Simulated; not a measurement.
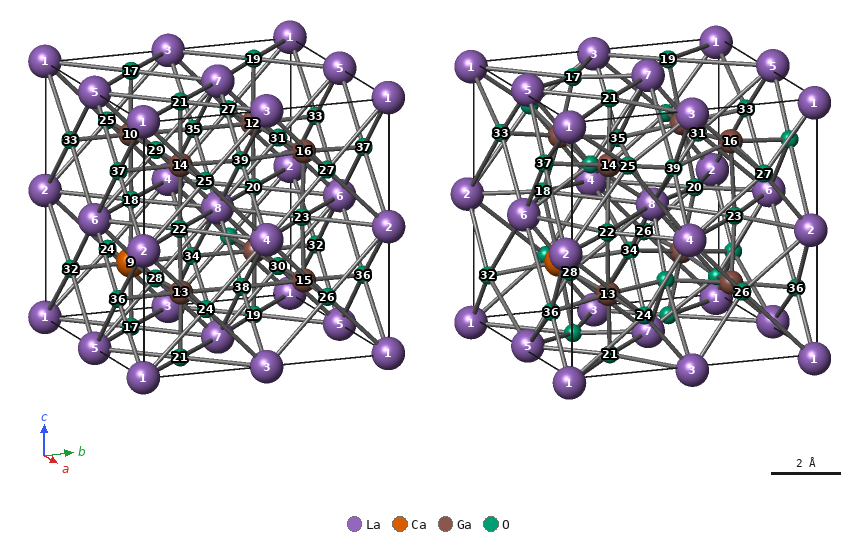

Two geometries of a defect cell of composition La8CaGa7O23 (cell charge −1), drawn at one scale. One is the start of a relaxation, the other its converged end. A ball-and-stick model of the cell of the calculation, seen slightly off an axis.

Method: DFT, PBEsol, PAW, plane waves. Settings: plane-wave cutoff 420 eV; k-point mesh 1 × 1 × 1; mesh shifted by (0.25, 0.25, 0.25); no spin polarisation; atoms relaxed in a fixed cell; force threshold 0.03 eV/Å; at most 80 steps.

Which one is relaxed?

The right one is the relaxed one. The largest move is that of an O atom, 0.58 Å along [−3 −2 1]. Largest moves by element: O 0.58 Å, Ga 0.32 Å, La 0.23 Å, Ca 0.05 Å. The lattice vectors keep their values. Some distances before and after: La–O 2.760 → 3.483 Å, La–O 2.731 → 3.369 Å, La–O 2.735 → 3.319 Å, La–O 2.719 → 3.271 Å. Among the angles between lasting bonds that change: Ca–O–Ga 179.1° → 146.0°, Ca–O–Ga 178.0° → 148.1°, Ca–O–Ga 179.6° → 151.1°. After 12 accepted moves (16 points after the start) the energy has fallen by 5.763 eV per cell of the calculation. Largest force component: 6.5 eV/Å at the start, 0.024 eV/Å at the end. The line search rejected the trial steps at points 9, 12, 14, 15 of the run, counted from 0. The run took 67 s on 8 threads of Intel(R) Xeon(R) Platinum 8488C, peak memory 1 GiB.

Limits of the set-up: the periodic images lie only 7.7 Å apart, so the values are limited by the cell's size; the cell is charged, on a uniform background, and energies carry no finite-size correction.
